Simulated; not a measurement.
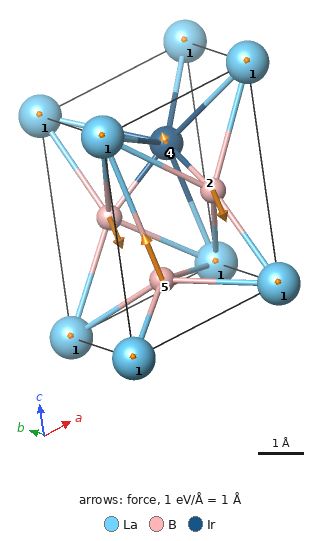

Starting geometry of solid LaB$_{3}$Ir (a generated structure, set up in I4mm) with the computed forces as orange arrows. The picture is a ball-and-stick view of the cell of the calculation, seen slightly off an axis.

The start is a swapped structure.

All numbers below come from an electronic-structure code, DFT, PAW plane waves, PBE. (plane-wave cutoff 420 eV; k-point mesh 7 × 7 × 7; occupations fermi dirac; smearing width 0.0804 eV; no spin polarisation; cell and atoms relaxed; force threshold 0.03 eV/Å; at most 40 steps)

What follows when this structure is relaxed?

Answer. It isn't relaxed: the largest force vector, on a B atom, is 1.20 eV/Å. The atoms end up moving mostly along the starting forces (cosine between the two patterns 0.87). Over 14 accepted moves (16 points after the start) the energy falls by 139 meV per atom. The largest force component goes from 1.2 to 0.0067 eV/Å. The pressure goes from 8.36 to −0.02 GPa. The SCF was repeated twice at an unchanged geometry on a basis and grid sized afresh for the cell, which shifted the energy by 7.0 meV per atom at most. A B atom moves most relative to the cell: 0.62 Å along [−1 −1 2]. By element the largest moves are B 0.62 Å, Ir 0.22 Å, La 0.12 Å. The volume changes by +2.8 %, with a = b 3.833 → 3.509 Å (−8.5 %), c 5.171 → 5.946 Å (+15.0 %), α 68.2° → 72.8°, β 68.2° → 72.8°. Near-neighbour distances that change, for instance: B–Ir 2.150 → 3.479 Å, B–La 2.996 → 3.657 Å, B–B 2.326 → 1.900 Å, Ir–La 3.036 → 3.389 Å. Near contacts open: B–Ir (2.15 → 3.48 Å). Bond angles that change, for instance: La–B–La 147.8° → 118.9°, Ir–B–Ir 128.0° → 111.5°, La–B–Ir 73.6° → 85.6°. The space group stays I4mm (No. 107).

The run behind this (5 atoms in its input) took 1.8 min (wall time) on 2 threads of Arm Neoverse V1, with a peak memory of 0.44 GiB. Command: `dft run input.yaml --threads 2 --pin off --max-ram 2560MiB --backend cpu --events-out ev --progress --plain --runs-dir out`. The host was shared with other jobs. The program was a development build.
